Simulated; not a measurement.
## What other settings do to the phonons of KBiO3 (model cell, started as cubic perovskite with Bi in the octahedra)

Which inputs matter for the phonons of KBiO3 (model cell, started as cubic perovskite with Bi in the octahedra), and which break the run?

Program: an electronic-structure code. Level of theory: DFT PBEsol, scalar-relativistic, plane waves, PAW; PAW set soft_1. Results are calculated unless marked as measured.

The structure was built from a prototype and need not be the compound's stable phase.

## Step 1: Starting point

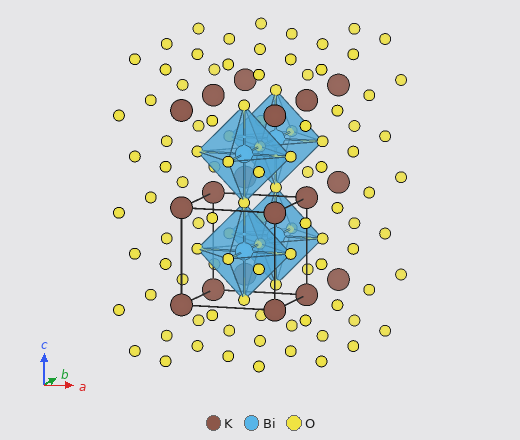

The starting structure, seen slightly off an axis (potassium brown, bismuth blue, oxygen yellow). 1×2×2 cells are drawn. Some periodic images of atoms are drawn too.

## Step 2: Modes at Γ

The cell comes from relaxations at this level that are not shown. The zone centre comes first: it holds the modes that light can see, as far as symmetry allows. No field response is asked, since the mesh shows no gap.

Input file input.yaml:

```yaml
crystal:
  lattice:
    - [4.2031162942, 0.0, 0.0]
    - [0.0, 4.2031162942, 0.0]
    - [0.0, 0.0, 4.2031162942]
  atoms:
    - { symbol: K, position: [0.0, 0.0, 0.0] }
    - { symbol: Bi, position: [0.5, 0.5, 0.5] }
    - { symbol: O, position: [0.5, 0.5, 0.0] }
    - { symbol: O, position: [0.5, 0.0, 0.5] }
    - { symbol: O, position: [0.0, 0.5, 0.5] }
kpoints:
  mp_grid: { grid: [8, 8, 8] }
hamiltonian:
  xc: pbesol
  pseudopotentials: { kind: paw, paw: { folder: soft_1 }, xc_functional: pbe }
scf:
  occupations: { method: methfessel_paxton, width: 0.2 }
output:
  eigenvalues: true
phonons:
  method: dfpt
```

Run with:

```
$ dft run input.yaml --threads 4 --pin off --max-ram 16384MiB --backend cpu --events-out ev --progress --plain --runs-dir out
```

Numbers of over 12 decimals in the logs are rounded to 6 here.

The program printed:

```text
zone centre: on kpoints.mp_grid the ground state, and the responses unless they are solved on pairs of k-points, stand on 125 of the mesh's 512 k-points, reduced under 8 symmetry operations, with k and −k counted as one. Each operation leaves every solved displacement unchanged or reverses it
Engine: dft, aarch64-unknown-linux-gnu
Pseudopotentials: kind: paw
Pseudopotential: K, paw, valence charge 9, recommended cutoff 420 eV (normal), soft_1/K.paw
Pseudopotential: Bi, paw, valence charge 15, recommended cutoff 420 eV (normal), soft_1/Bi.paw
Pseudopotential: O, paw, valence charge 6, recommended cutoff 420 eV (normal), soft_1/O.paw
Functional definition: PBEsol
  exchange = pbesol_x
  correlation = pbesol_c
Crystal: 5 atoms, lattice volume = 74.253 Å³
Basis set: ecut = 420 eV, 1419 PW (Γ), exchange–correlation on 60×60×60 points (8 copies of the dense FFT grid, shifted against one another)
Bands: 26, of which v1, the nominal top of the filled ones, is band 21 counted from 1 (20 counted from 0)
Symmetry: 48 space group operations
k-points: 125 of 512 (irreducible under 8 space group operations)
Non-local potential: K, projectors of the file, l = 0: 3, l = 1: 2, l = 2: 2
Non-local potential: Bi, projectors of the file, l = 0: 2, l = 1: 2, l = 2: 2, l = 3: 1
Non-local potential: O, projectors of the file, l = 0: 2, l = 1: 2, l = 2: 1
PAW form: soft (Blöchl's): semilocal exchange-correlation on the pseudo side does not see the compensation charge
PAW frozen core: K, regenerated for the run's functional, and the local potential with it (the file was generated under x = pbe(κ = 0.804, μ = 0.219515), c = pbe(β = 0.066725))
PAW frozen core: Bi, regenerated for the run's functional, and the local potential with it (the file was generated under x = pbe(κ = 0.804, μ = 0.219515), c = pbe(β = 0.066725))
PAW frozen core: O, regenerated for the run's functional, and the local potential with it (the file was generated under x = pbe(κ = 0.804, μ = 0.219515), c = pbe(β = 0.066725))
PAW one-centre angular grid: K, 110 points (default); XC on 64 Gauss nodes
PAW one-centre angular grid: Bi, 590 points (default); XC on 64 Gauss nodes
PAW one-centre angular grid: O, 110 points (default); XC on 64 Gauss nodes
Initial density: superposition of atomic densities (chi_scale 0.1, normalization cell, long waves kept (reshape's long-wave potential 0.00 eV rms))
Initial wavefunctions: pseudopotential atomic-orbital guess
Functional: x = pbesol(κ = 0.804, μ = 0.123457), c = pbesol(β = 0.046)
SCF iter   1: F=—  HF=-15442.249330 eV  |F-HF|=—  |Δ(HF+E_count)|=         —  Δρ=6.09e-2  dr2=2.82e0  ethr=3.10e-3  ⟨swp⟩=5.4  Hψ=15073  notcnv=0
preconditioner: auto → Kerker (q_TF=auto, 2.481 Å⁻¹)  [metal: Δε(μ)=0.042 eV  Ē_g=17.390 eV  σ=0.200 eV  W_gap=0.17  n_scr=18 (ndim 8)  ℏωp=27.3 eV  f_vac=0.000  D(μ)=1.74/eV (n_scr^D=6)]
SCF iter   2: F=—  HF=-15441.640429 eV  |F-HF|=—  |Δ(HF+E_count)|=   6.09e-1  S|Δr|=    0.00e0  Δρ=3.46e-2  dr2=1.32e0  ethr=3.10e-3  ⟨swp⟩=2.0  Hψ=5118  notcnv=0  defer=105
SCF iter   3: F=—  HF=-15441.118310 eV  |F-HF|=—  |Δ(HF+E_count)|=   5.22e-1  S|Δr|=    0.00e0  Δρ=9.30e-3  dr2=1.81e-1  ethr=3.10e-3  ⟨swp⟩=3.2  Hψ=7497  notcnv=0  defer=105
SCF iter   4: F=—  HF=-15441.041036 eV  |F-HF|=—  |Δ(HF+E_count)|=   7.73e-2  S|Δr|=    0.00e0  Δρ=4.08e-3  dr2=2.55e-2  ethr=4.32e-4  ⟨swp⟩=2.6  Hψ=4979  notcnv=0  defer=99
SCF iter   5: F=—  HF=-15441.032844 eV  |F-HF|=—  |Δ(HF+E_count)|=   8.19e-3  S|Δr|=    0.00e0  Δρ=1.31e-3  dr2=2.00e-3  ethr=6.08e-5  ⟨swp⟩=2.1  Hψ=4493  notcnv=0  defer=99
SCF iter   6: F=—  HF=-15441.033430 eV  |F-HF|=—  |Δ(HF+E_count)|=   5.86e-4  S|Δr|=    0.00e0  Δρ=2.43e-4  dr2=4.29e-5  ethr=4.75e-6  ⟨swp⟩=2.0  Hψ=4640  notcnv=0  defer=99
SCF iter   7: F=—  HF=-15441.033505 eV  |F-HF|=—  |Δ(HF+E_count)|=   7.49e-5  S|Δr|=    0.00e0  Δρ=6.31e-5  dr2=3.18e-6  ethr=1.02e-7  ⟨swp⟩=2.9  Hψ=5923  notcnv=0  defer=99
SCF iter   8: F=—  HF=-15441.033520 eV  |F-HF|=—  |Δ(HF+E_count)|=   1.47e-5  S|Δr|=    0.00e0  Δρ=2.14e-5  dr2=4.19e-7  ethr=7.58e-9  ⟨swp⟩=2.4  Hψ=5500  notcnv=0  defer=90
SCF iter   9: F=—  HF=-15441.033521 eV  |F-HF|=—  |Δ(HF+E_count)|=   8.90e-7  S|Δr|=    0.00e0  Δρ=5.39e-6  dr2=2.74e-8  ethr=9.98e-10  ⟨swp⟩=2.3  Hψ=5486  notcnv=0  defer=90
SCF iter  10: F=—  HF=-15441.033521 eV  |F-HF|=—  |Δ(HF+E_count)|=   1.63e-8  S|Δr|=    0.00e0  Δρ=1.08e-6  dr2=6.60e-10  ethr=6.53e-11  ⟨swp⟩=2.2  Hψ=5398  notcnv=0  defer=90
SCF iter  11: F=—  HF=-15441.033521 eV  |F-HF|=—  |Δ(HF+E_count)|=  4.69e-10  S|Δr|=    0.00e0  Δρ=2.08e-7  dr2=2.04e-11  ethr=1.57e-12  ⟨swp⟩=2.0  Hψ=5715  notcnv=0  defer=90
SCF iter  12: F=-15441.033521 eV  HF=-15441.033521 eV  |F-HF|=3.64e-12  |Δ(HF+E_count)|=  5.82e-11  S|Δr|=    0.00e0  Δρ=5.33e-8  dr2=1.46e-12  ethr=1.00e-12  ⟨swp⟩=11.4  Hψ=16949  notcnv=0
SCF 1 converged in 12 iterations: F = -15441.033521 eV  dr2 = 1.46e-12
  greatest PAW one-centre occupation: 0.993 electrons in one spin orbital (limit 2), on the Bi atom at site 1 (counted from 0), in its partial waves of l = 2
DFPT response loops at Γ: preconditioner auto → Kerker (q_TF=auto, 2.481 Å⁻¹) (partly filled bands, converged f_vac=0.023); β = 1.00, the filter's whole step (`scf.mixing.beta` (0.50) is not read by the response loops under this deck's `scf.mixing.preconditioner`; to damp them name `kerker` or `kerker_dos`, under which they read `scf.mixing.beta`, and type it under 1.00, their step now; both keys bind the ground state too); Broyden in place of MSR1
SCF converged after 12 iterations
Stability not checked: this state was not tested for a lower state beside it, because cold or Methfessel-Paxton smearing, or corrected tetrahedra, fill the levels in a way that the test cannot read (fill_not_monotonic; see scf.lower_state_search)
Free energy (F): -15441.033521 eV
Harris-Foulkes:  -15441.033521 eV  (|F-HF|=3.64e-12)
Internal energy: -15441.030039 eV  (E = F + TS)
E sigma→0 (E₀):  -15441.032650 eV
Entropy (-TS):   -0.003482 eV (-0.696 meV/atom)
Fermi energy:    7.032246 eV
--- Per-component energies (eV) ---
  E_band       = -187.678976
  E_kinetic    = 1011.294973
  E_local      = -2816.506326  (includes V_loc(G=0)·N_el)
  E_nonlocal   = 586.818886
  E_hartree    = 1026.696765
  E_xc         = -492.650057
  E_vxc        = -563.293937  (∫ρ·V_xc dr)
  E_paw        = -11746.391600  (= ΣΔE_a)
  E_vpaw       = -459.388698  (= ΣTr[D̂ρ^β])
  E_aug_tail   = 0.002566  (compensation charges beyond the density's cutoff)
  E_ewald      = -3010.598790
  E_core_change = 0.303543  (= ΣΔE_core)
  E_smearing   = -0.003482  (= −TS)
  E_closure    = -0.000000  (closes the sum)
  Σ components = -15441.033521   (vs F -15441.033521, Δ=0.00e0)
--- Band table (eV; the first three rows and the last of 125) ---
  k-point 0: bands = [... 17 lower, 6.1580, 6.1580, 6.1835, 6.1835, 6.1835, 13.6273, 14.9932, 14.9932, ... 1 higher]
  k-point 1: bands = [... 17 lower, 6.1454, 6.1454, 6.1608, 6.1608, 6.2609, 13.8644, 15.1464, 15.1628, ... 1 higher]
  k-point 2: bands = [... 17 lower, 6.1047, 6.1047, 6.1170, 6.1170, 6.9670, 14.4301, 15.5685, 15.5876, ... 1 higher]
  k-point 124: bands = [... 17 lower, 6.0490, 7.0896, 7.0896, 7.0896, 12.3380, 12.3380, 12.3380, 12.6103, ... 1 higher]
--- Phonons (Γ-DFPT): 4 representative perturbations + reference, on 125 of 512 k-points (Σ response iterations 13) ---
  k mesh reduced under 8 symmetry operations, with k and −k counted as one. Each operation leaves every solved displacement unchanged or reverses it
  ASR residual: 2.799e-5 → 0.000e0 eV/Å²; symmetrization residual: 5.418e-6 eV/Å²
  ASR residual per site (eV/Å²): 1.23e-5 6.63e-6 2.80e-5 2.80e-5 2.80e-5
  Γ frequencies (cm⁻¹): 0.00 0.00 0.00 101.95 101.95 101.95 120.11 120.11 120.11 131.11 131.11 131.11 548.70 548.70 548.70
  non-analytic LO–TO correction: not included (Born effective charges unavailable; polar crystals: no LO–TO splitting at Γ)
```

Run time: 27 s. Hardware: 4 threads of Arm Neoverse V2, shared host; peak memory 1 GiB; 98 s of CPU time.

The column dr2 measures how far the density is from self-consistency, as an energy; F and HF (Harris–Foulkes) agree once it is small.

This step gave:

```yaml
volume_per_atom: 14.85 Å³
gap_on_the_k_mesh: 0 eV
sum_rule_residual_before_enforcement: 2.80e-5 eV/Å²
point_group: m-3m
highest_optical_mode_at_the_zone_centre_no_lo_to_term: 548.7 cm⁻¹
lowest_optical_zone_centre_mode: 102.0 cm⁻¹
```

Patterns of degenerate modes are one choice out of their space. The modes at Γ (shares of kinetic energy by element, %):

| mode | frequency (cm⁻¹) | symmetry | K % | Bi % | O % |
| --- | --- | --- | --- | --- | --- |
| 1 | 0.0 | acoustic | 13 | 71 | 16 |
| 2 | 0.0 | acoustic | 13 | 71 | 16 |
| 3 | 0.0 | acoustic | 13 | 71 | 16 |
| 4 | 102.0 | T2u | 0 | 0 | 100 |
| 5 | 102.0 | T2u | 0 | 0 | 100 |
| 6 | 102.0 | T2u | 0 | 0 | 100 |
| 7 | 120.1 | T1u | 24 | 2 | 74 |
| 8 | 120.1 | T1u | 24 | 2 | 74 |
| 9 | 120.1 | T1u | 24 | 2 | 74 |
| 10 | 131.1 | T1u | 63 | 23 | 15 |
| 11 | 131.1 | T1u | 63 | 23 | 15 |
| 12 | 131.1 | T1u | 63 | 23 | 15 |
| 13 | 548.7 | T1u | 0 | 5 | 95 |
| 14 | 548.7 | T1u | 0 | 5 | 95 |
| 15 | 548.7 | T1u | 0 | 5 | 95 |

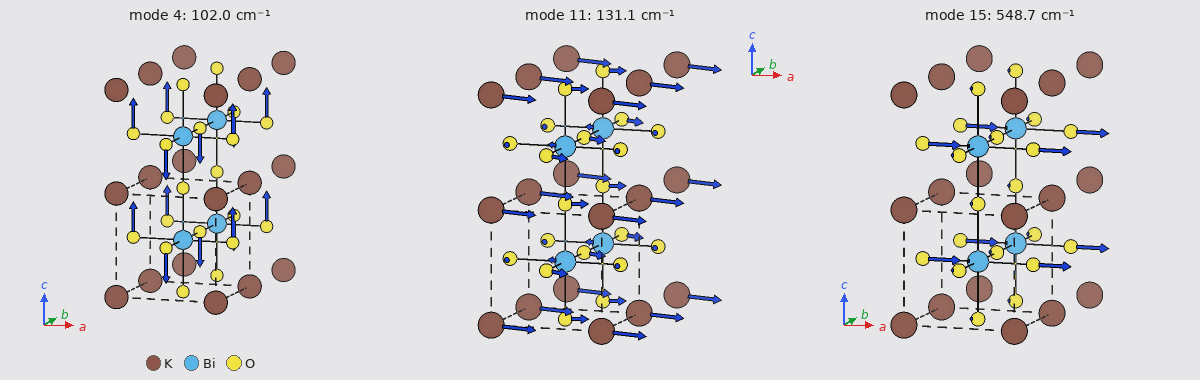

Displacement patterns of modes 4, 11 and 15 at Γ; arrows are exaggerated. 1×2×2 cells are drawn. Some periodic images of atoms are drawn too.

Before it was imposed, the acoustic sum rule was missed by 2.8e-5 eV/Å². Small misses are needed for a sound result but don't prove that mesh and cutoff are converged. The lowest optical mode is real, 102 cm⁻¹.

## Step 3: Phonons on a q mesh

Stability and thermal properties need the whole zone. Linear response on a 4×4×4 q mesh gives force constants as far as a supercell of that size would.

input.yaml, as its differences from that of step 2:

```diff
@@ -22 +22,8 @@
   method: dfpt
+  qmesh: [4, 4, 4]
+  temperatures: { t_max: 1000, t_step: 50 }
+  qpath:
+    path:
+      - [[0.0, 0.0, 0.0], [0.0, 0.5, 0.0], [0.5, 0.5, 0.0], [0.0, 0.0, 0.0], [0.5, 0.5, 0.5], [0.0, 0.5, 0.0]]
+      - [[0.5, 0.5, 0.5], [0.5, 0.5, 0.0]]
+    npoints: 10
```

The program printed:

```text
[...]
Crystal: 5 atoms, lattice volume = 74.253 Å³
Basis set: ecut = 420 eV, 1419 PW (Γ), exchange–correlation on 60×60×60 points (8 copies of the dense FFT grid, shifted against one another)
Bands: 26, of which v1, the nominal top of the filled ones, is band 21 counted from 1 (20 counted from 0)
Symmetry: 48 space group operations
k-points: 35 of 512
[...]
SCF iter   1: F=—  HF=-15442.248952 eV  |F-HF|=—  |Δ(HF+E_count)|=         —  Δρ=6.09e-2  dr2=2.82e0  ethr=3.10e-3  ⟨swp⟩=5.5  Hψ=4237  notcnv=0
[...]
SCF iter  12: F=-15441.033521 eV  HF=-15441.033521 eV  |F-HF|=5.46e-12  |Δ(HF+E_count)|=  6.00e-11  S|Δr|=    0.00e0  Δρ=5.29e-8  dr2=1.44e-12  ethr=1.00e-12  ⟨swp⟩=11.1  Hψ=4733  notcnv=0
SCF 1 converged in 12 iterations: F = -15441.033521 eV  dr2 = 1.44e-12
[...]
iter 1 solved again at ethr=2.23e-8 eV; its pass at ethr=3.10e-3 eV (dr2=9.35e-6 eV) is discarded
SCF iter   1: F=—  HF=-15441.033523 eV  |F-HF|=—  |Δ(HF+E_count)|=         —  Δρ=4.14e-7  dr2=7.69e-11  ethr=2.23e-8  ⟨swp⟩=3.8  Hψ=7232  notcnv=0
eigensolver tolerance schedule: the retry pair's looser diagonalisation over-reported the residual by 121474.55 of it (diagonalisation noise at 6.82 of the residual, at the tolerance the schedule requests for it); recorded, not acted on — ethr = c·dr2/N_el stays at c = 1.0e-1
[...]
SCF iter   2: F=—  HF=-15441.033521 eV  |F-HF|=—  |Δ(HF+E_count)|=   1.99e-6  S|Δr|=    0.00e0  Δρ=5.74e-7  dr2=1.48e-10  ethr=1.00e-12  ⟨swp⟩=3.4  Hψ=1974  notcnv=0
[...]
SCF iter   5: F=-15441.033521 eV  HF=-15441.033521 eV  |F-HF|=1.82e-12  |Δ(HF+E_count)|=    0.00e0  S|Δr|=    0.00e0  Δρ=6.85e-8  dr2=2.14e-12  ethr=1.00e-12  ⟨swp⟩=2.8  Hψ=1901  notcnv=0
SCF 2 converged in 5 iterations: F = -15441.033521 eV  dr2 = 2.14e-12
phonons: the bands overlap, so this run is a metal and interpolates without the dipole-dipole term. If the crystal is really an insulator or semiconductor, its LO-TO splitting is missing
NSCF: frozen V_eff on 35 k-points
[...]
DFPT response loops at q = (0, 0, 0) (fractional): preconditioner auto → Kerker (q_TF=auto, 2.481 Å⁻¹) (partly filled bands, converged f_vac=0.023); β = 1.00, the filter's whole step (`scf.mixing.beta` (0.50) is not read by the response loops under this deck's `scf.mixing.preconditioner`; to damp them name `kerker` or `kerker_dos`, under which they read `scf.mixing.beta`, and type it under 1.00, their step now; both keys bind the ground state too); Broyden in place of MSR1
[...]
SCF converged after 12 iterations
[...]
Free energy (F): -15441.033521 eV
[...]
Internal energy: -15441.030039 eV  (E = F + TS)
E sigma→0 (E₀):  -15441.032650 eV
Entropy (-TS):   -0.003482 eV (-0.696 meV/atom)
Fermi energy:    7.032246 eV
[...]
--- Band table (eV; the first three rows and the last of 35) ---
  k-point 0: bands = [... 17 lower, 6.1580, 6.1580, 6.1835, 6.1835, 6.1835, 13.6273, 14.9932, 14.9932, ... 1 higher]
  k-point 1: bands = [... 17 lower, 6.1454, 6.1454, 6.1608, 6.1608, 6.2609, 13.8644, 15.1464, 15.1628, ... 1 higher]
  k-point 2: bands = [... 17 lower, 6.1047, 6.1047, 6.1170, 6.1170, 6.9670, 14.4301, 15.5685, 15.5876, ... 1 higher]
  k-point 34: bands = [... 17 lower, 6.0490, 7.0896, 7.0896, 7.0896, 12.3380, 12.3380, 12.3380, 12.6103, ... 1 higher]
--- Phonons (Γ-DFPT): 4 representative perturbations + reference (Σ response iterations 13) ---
  ASR residual: 2.781e-5 → 0.000e0 eV/Å²; symmetrization residual: 5.164e-6 eV/Å²
  ASR residual per site (eV/Å²): 1.26e-5 5.23e-6 2.78e-5 2.78e-5 2.78e-5
[...]
--- Phonons (arbitrary-q DFPT): 10 irreducible q on the 4×4×4 mesh ---
  q = [0.0000, 0.0000, 0.0000] (star 1, of the zone-centre solve; hermiticity 6.21e-7, symmetrization 2.20e-13): -0.00 0.00 0.00 101.95 101.95 101.95 120.11 120.11 120.11 131.11 131.11 131.11 548.70 548.70 548.70
  q = [0.0000, 0.0000, 0.2500] (star 6, 9 solved perturbations in 1560 linear systems a pass and spin channel, the states on 200 of 512 k-point pairs; hermiticity 8.36e-7, symmetrization 1.74e-13): 50.41 50.41 89.08 104.74 109.33 109.33 121.96 121.96 126.99 126.99 137.46 154.98 543.16 554.71 554.71
[...]
q = [0.0000, 0.2500, -0.5000] (star 12, 15 solved perturbations on 200 of 512 k-point pairs; hermiticity 7.77e-7, symmetrization 1.65e-14): -116.79 84.80 104.30 104.68 112.75 117.05 124.78 124.86 126.08 159.86 187.11 235.19 476.69 567.10 591.31
[...]
sum rule: each row above includes the acoustic sum rule's correction from the zone centre's row sums; it moved no ω² by more than (0.69 cm⁻¹)²
  mesh force constants: q→R imaginary residual 6.61e-19; ASR residual 2.781e-5 → 0.000e0 eV/Å²; symmetrization residual 1.066e-14 eV/Å²
  interpolated dispersion: 62 rows × 15 modes
  density of states and harmonic sums: on the 16×16×16 q-mesh, interpolated from the force constants of a 4×4×4 supercell (no non-analytic term)
  largest difference from the sums on the solved wave vectors: F 4.55e-2 eV, S 5.41e-5 and C_V 1.65e-5 eV/K
  zero-point energy: 0.188792 eV/cell   skipped modes (ω ≤ 0): 260, of them read as no rigid motion or as one in doubt: 257 (1.634e0 modes/cell left out, lowest -138.59 cm⁻¹)   left out of the sums: 1.09e-1 of the cell's modes: C_V's classical limit lies that fraction below 3 k_B per atom; for a crystal, a wire or a layer, F and S can be off by more, and a phonons.interpolated_qmesh denser along its periods is the remedy for the sampling
```

It took 10 min on 4 threads; peak memory 2.5 GiB; 40 min of CPU time.

Numbers from this step:

- sum-rule residual before enforcement: 2.78e-5 eV/Å²
- lowest frequency on the path: -138.6 cm⁻¹
- highest frequency on the path or at a solved wavevector: 650.7 cm⁻¹
- lowest mode on the q mesh (acoustic modes at Γ apart): -138.6 cm⁻¹

Frequencies (cm⁻¹) solved at each irreducible wavevector; negative means imaginary. Frequencies by wavevector, by row:

| q in reciprocal lattice units | star | mode 1 | mode 2 | mode 3 | mode 4 | mode 13 | mode 14 | mode 15 |
| --- | --- | --- | --- | --- | --- | --- | --- | --- |
| 0 0 0 | 1 | 0 | 0 | 0 | 102 | 548.7 | 548.7 | 548.7 |
| 0 0 0.25 | 6 | 50.4 | 50.4 | 89.1 | 104.7 | 543.2 | 554.7 | 554.7 |
| 0 0 -0.5 | 3 | 72.1 | 72.1 | 80.8 | 116.9 | 495.3 | 560.5 | 560.5 |
| 0 0.25 0.25 | 12 | -80.9 | 69.9 | 98.6 | 101.2 | 502 | 560.9 | 577.3 |
| 0 0.25 -0.5 | 12 | -116.8 | 84.8 | 104.3 | 104.7 | 476.7 | 567.1 | 591.3 |
| 0 -0.5 -0.5 | 3 | -136.8 | 92.8 | 92.8 | 93.4 | 436.4 | 573.7 | 622.3 |
| 0.25 0.25 0.25 | 8 | -92.9 | -65 | -65 | 109.5 | 505.9 | 505.9 | 607 |
| 0.25 0.25 -0.5 | 12 | -120 | -109.4 | -71.7 | 110.5 | 473.3 | 510.8 | 630.1 |
| 0.25 -0.5 -0.5 | 6 | -137.8 | -114.2 | -114.2 | 120.5 | 435.9 | 502.1 | 643.7 |
| -0.5 -0.5 -0.5 | 1 | -138.6 | -138.6 | -138.6 | 128.3 | 434.2 | 434.2 | 650.7 |

Symmetry leaves 10 wavevectors to solve. The lowest mode among them, the acoustic zeros apart, lies at q = (-0.5, -0.5, -0.5) and is imaginary, 138.6i cm⁻¹, so the energy falls along it.

(Continued in part 2 of 2.)

[Logs are printed without paths, hosts, clocks, repeated set-up lines and the standing remarks that a program may print on its own settings, such as how far it seeks lower states.]

[Hosts, paths, dates, database ids (printed as entryN), source tags and the programs' standing remarks are cut or masked in the printed files.]
